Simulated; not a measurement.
# Ga3As: candidate structures, part 3 of 3

2 trial structures of Ga3As are relaxed, then compared.

DFT PBE, scalar-relativistic, plane waves, PAW. Earlier steps stand in the parts before.

### 8 A further run, with the input changed

input.yaml reads:

```yaml
crystal:
  lattice:
    - [-2.1698112509, 2.1698112509, 4.1540197991]
    - [2.1698112509, -2.1698112509, 4.1540197991]
    - [2.1698112509, 2.1698112509, -4.1540197991]
  atoms:
    - { symbol: Ga, position: [0.5, 0.5, 0.0] }
    - { symbol: Ga, position: [0.25, 0.75, 0.5] }
    - { symbol: Ga, position: [0.75, 0.25, 0.5] }
    - { symbol: As, position: [0.0, 0.0, 0.0] }
basis:
  ecutwfc: 420
kpoints:
  mp_grid: { grid: [16, 16, 16] }
hamiltonian:
  xc: pbe
scf:
  occupations: { method: gaussian, width: 0.1 }
  mixing: { algorithm: broyden, beta: 1.5, ndim: 1, preconditioner: none }
  max_iter: 100
output:
  forces: true
  eigenvalues: true
  stress: true
```

Command:

```bash
dft run input.yaml --threads 1 --pin off --max-ram 2560MiB --backend cpu --events-out ev --progress --plain --runs-dir out
```

What it wrote:

```text
Error: invalid value for `scf.mixing.beta`: must be finite and in (0, 1]; got 1.5
```

Run time: 0.02 s. Hardware: 1 thread of Intel Xeon 6975P-C (Granite Rapids), shared host; peak memory 0.037 GiB.

### 9 What went wrong

The run ended at the input check. Its message: «invalid value for `scf.mixing.beta`: must be finite and in (0, 1]; got 1.5»

In the input, scf.mixing.beta is 1.5. The number typed is not permitted for that setting.

Remedy: delete scf.mixing.beta (the default then holds).

### 10 Results

This closing draws on all 3 parts.

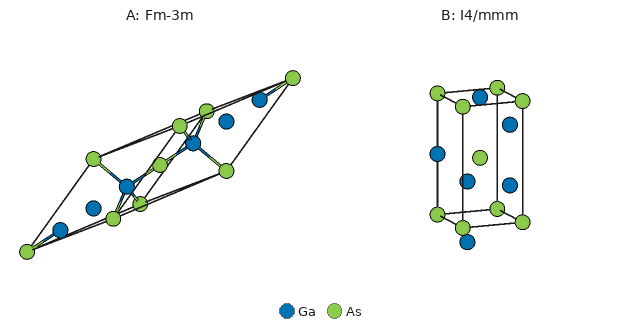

The relaxed structures, one cell each, at one scale.

Formation energies count from the elements, computed with the same settings in runs not shown here.

```
candidate                                   start  space group at the end  atoms  volume (Å³/atom)  energy above the lowest (meV/atom)  gap on the mesh (eV)  formation energy (eV/atom)
        B    TiAl3 (D0_22) type (I4/mmm, No. 139)                  I4/mmm      4             19.56                                 0.0                  0.00                      +0.082
        A  anti-BiF3 (D0_3) type (Fm-3m, No. 225)                   Fm-3m      4             19.44                                24.0                  0.00                      +0.106
```

B (I4/mmm) is lowest, 24 meV/atom under A. Other structures, not tried here, may lie lower. The lowest formation energy here, +0.08 eV/atom, is positive, so the elements lie lower than the structures tried; another structure of the compound can lie lower.
